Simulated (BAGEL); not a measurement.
# PBE0/def2-SVPD (density fitting with qzvpp-jkfit) run of C3HNO (cyanoketene)

What is the energy change on altering one bond length of C3HNO (cyanoketene) at PBE0/def2-SVPD (density fitting with qzvpp-jkfit)? 

Program for the calculation: BAGEL 1.2.2.

1 further run of the same task is left out (set aside as unsound or not needed).

## 1. The molecule

C3HNO: 6 atoms, total charge 0, spin state singlet. As SMILES, `N#CC=C=O`. The shape is that of a GFN2-xTB optimisation.

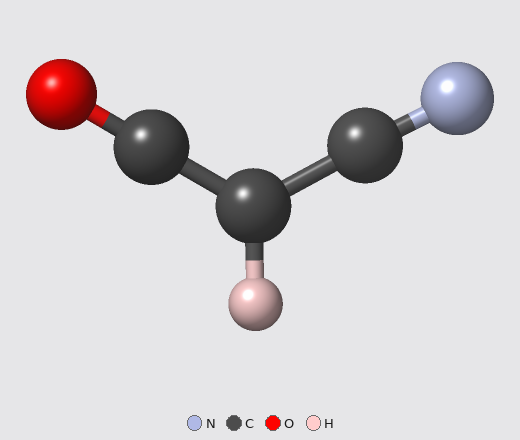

The structure, seen from a chosen angle (nitrogen light blue, carbon dark grey, oxygen red, hydrogen pink).

## 2. A single-point energy at PBE0/def2-SVPD (density fitting with qzvpp-jkfit)

File calc.json:

```json
{ "bagel": [

{
  "title": "molecule",
  "basis": "def2-svpd.json",
  "df_basis": "qzvpp-jkfit",
  "angstrom": true,
  "geometry": [
    { "atom": "N", "xyz": [       0.319850,      -2.191310,       0.741300 ] },
    { "atom": "C", "xyz": [       0.290700,      -1.077520,       0.476500 ] },
    { "atom": "C", "xyz": [       0.281600,       0.295720,       0.177810 ] },
    { "atom": "C", "xyz": [      -0.571500,       0.806770,      -0.665180 ] },
    { "atom": "O", "xyz": [      -1.328460,       1.253510,      -1.412850 ] },
    { "atom": "H", "xyz": [       1.007820,       0.912820,       0.682410 ] }
  ]
},

{
  "title": "ks",
  "xc_func": "pbe0"
},

{
  "title": "print",
  "file": "orbitals.molden",
  "orbitals": true
}

]}
```

The basis set def2-SVPD is read from a file made from the Basis Set Exchange's data (not shown).

Launch:

```bash
BAGEL_NUM_THREADS=1 BAGEL calc.json > calc.out
```

The program printed:

```text
* using 1 threads per process

  ===============================================================
  ===============================================================

  *** Geometry ***

  { "atom" : "N", "xyz" : [      0.604429,     -4.140976,      1.400854 ] },
  { "atom" : "C", "xyz" : [      0.549343,     -2.036218,      0.900454 ] },
  { "atom" : "C", "xyz" : [      0.532147,      0.558830,      0.336012 ] },
  { "atom" : "C", "xyz" : [     -1.079978,      1.524574,     -1.257008 ] },
  { "atom" : "O", "xyz" : [     -2.510426,      2.368791,     -2.669900 ] },
  { "atom" : "H", "xyz" : [      1.904504,      1.724980,      1.289568 ] },

  Number of auxiliary basis functions:      397

  Since a DF basis is specified, we compute 2- and 3-index integrals:
    o Being stored without compression. Storage requirement is 0.039 GB

  Number of basis functions:      111
  Number of electrons      :       34

    * METHOD: MOLECULE                             0.15

  *** Kohn-Sham DFT ***

    * Removing 10009 points whose weight is below 1.00e-10
    * Grid points: 79427

  === Nuclear Repulsion ===
   125.8504628739

       - DIIS with orbital gradients will be used.

  === KS iteration (pbe0 / def2-svpd.json) ===
      0       -209.27380065          0.11342127           0.27
      1       -165.57061035          0.20554806           0.26
      2       -181.64187836          0.18519306           0.26
      3       -210.18776182          0.16441085           0.26
      4       -230.86923348          0.13094492           0.26
      5       -244.26849755          0.01421949           0.26
      6       -244.30732303          0.01231346           0.26
      7       -244.37531233          0.00446176           0.26
      8       -244.37579737          0.00434367           0.26
      9       -244.38334573          0.00170168           0.26
     10       -244.38435686          0.00091599           0.26
     11       -244.38482239          0.00020848           0.26
     12       -244.38484391          0.00005223           0.26
     13       -244.38484475          0.00003469           0.26
     14       -244.38484525          0.00001314           0.26
     15       -244.38484533          0.00000371           0.26
     16       -244.38484533          0.00000063           0.26
     17       -244.38484534          0.00000029           0.26
     18       -244.38484534          0.00000027           0.26
     19       -244.38484534          0.00000004           0.26
     20       -244.38484534          0.00000004           0.26
     21       -244.38484534          0.00000004           0.26
     22       -244.38484534          0.00000001           0.26
    * SCF iteration converged.

    * Permanent dipole moment:
           (   -0.185442,    -1.401328,     0.135167) a.u.

    * METHOD: KS                                   6.30

    * METHOD: PRINT                                0.02

  ===============================================================
```

It took 6.9 s on 1 thread of Arm Neoverse V2, shared host; peak memory 0.41 GiB.

## 3. The distorted shape at the same level

File job.json:

```json
{ "bagel": [

{
  "title": "molecule",
  "basis": "def2-svpd.json",
  "df_basis": "qzvpp-jkfit",
  "angstrom": true,
  "geometry": [
    { "atom": "N", "xyz": [       0.322580,      -2.603291,       0.830909 ] },
    { "atom": "C", "xyz": [       0.293430,      -1.489501,       0.566109 ] },
    { "atom": "C", "xyz": [       0.281600,       0.295720,       0.177810 ] },
    { "atom": "C", "xyz": [      -0.571500,       0.806770,      -0.665180 ] },
    { "atom": "O", "xyz": [      -1.328460,       1.253510,      -1.412850 ] },
    { "atom": "H", "xyz": [       1.007820,       0.912820,       0.682410 ] }
  ]
},

{
  "title": "ks",
  "xc_func": "pbe0"
},

{
  "title": "print",
  "file": "orbitals.molden",
  "orbitals": true
}

]}
```

The basis set def2-SVPD is read from a file made from the Basis Set Exchange's data (not shown).

Launch:

```bash
BAGEL_NUM_THREADS=1 BAGEL job.json > job.out
```

The program printed:

```text
* using 1 threads per process

  ===============================================================
  ===============================================================

  *** Geometry ***

  { "atom" : "N", "xyz" : [      0.609588,     -4.919507,      1.570190 ] },
  { "atom" : "C", "xyz" : [      0.554502,     -2.814749,      1.069791 ] },
  { "atom" : "C", "xyz" : [      0.532147,      0.558830,      0.336012 ] },
  { "atom" : "C", "xyz" : [     -1.079978,      1.524574,     -1.257008 ] },
  { "atom" : "O", "xyz" : [     -2.510426,      2.368791,     -2.669900 ] },
  { "atom" : "H", "xyz" : [      1.904504,      1.724980,      1.289568 ] },

  Number of auxiliary basis functions:      397

  Since a DF basis is specified, we compute 2- and 3-index integrals:
    o Being stored without compression. Storage requirement is 0.039 GB

  Number of basis functions:      111
  Number of electrons      :       34

    * METHOD: MOLECULE                             0.15

  *** Kohn-Sham DFT ***

    * Removing 9445 points whose weight is below 1.00e-10
    * Grid points: 79991

  === Nuclear Repulsion ===
   118.1273482562

       - DIIS with orbital gradients will be used.

  === KS iteration (pbe0 / def2-svpd.json) ===
      0       -202.92335164          0.11902071           0.28
      1       -162.05439941          0.13046441           0.27
      2       -178.16271699          0.17739319           0.27
      3       -211.81818388          0.09792378           0.26
      4       -237.46940301          0.10775819           0.27
      5       -226.98431287          0.12794534           0.26
      6       -237.13843797          0.09847557           0.26
      7       -216.35036169          0.15647753           0.26
      8       -228.03852827          0.11745131           0.26
      9       -207.84485324          0.12180466           0.26
[... 35 lines of this table left out ...]
     45       -244.32129241          0.00000017           0.26
     46       -244.32129241          0.00000002           0.26
     47       -244.32129241          0.00000002           0.26
     48       -244.32129241          0.00000001           0.26
    * SCF iteration converged.

    * Permanent dipole moment:
           (   -0.213427,    -1.347746,     0.099214) a.u.

    * METHOD: KS                                  13.14

    * METHOD: PRINT                                0.02

  ===============================================================
```

Wall time 14 s (1 thread of Arm Neoverse V2, shared host); peak memory 0.41 GiB.

## 4. Summary of results

Level: PBE0/def2-SVPD (density fitting with qzvpp-jkfit).

| quantity | value |
| --- | --- |
| first shape: total energy | -244.38485 Eh |
| first shape: dipole moment | 3.61 D |
| first shape: HOMO energy | -8.03 eV |
| first shape: LUMO energy | -2.34 eV |
| first shape: HOMO–LUMO gap | 5.69 eV |
| distorted shape: total energy | -244.32129 Eh |
| distorted shape: dipole moment | 3.48 D |
| distorted shape: HOMO energy | -8.34 eV |
| distorted shape: LUMO energy | -3.16 eV |
| distorted shape: HOMO–LUMO gap | 5.18 eV |
| energy change with the C2–C3 bond stretched from 1.405 to 1.827 Å | 1.729 eV |

**Reading.** With the C2–C3 bond stretched from 1.405 to 1.827 Å the energy rises by 1.73 eV (40 kcal/mol). The first shape isn't relaxed at this level, so the change isn't measured from a minimum.
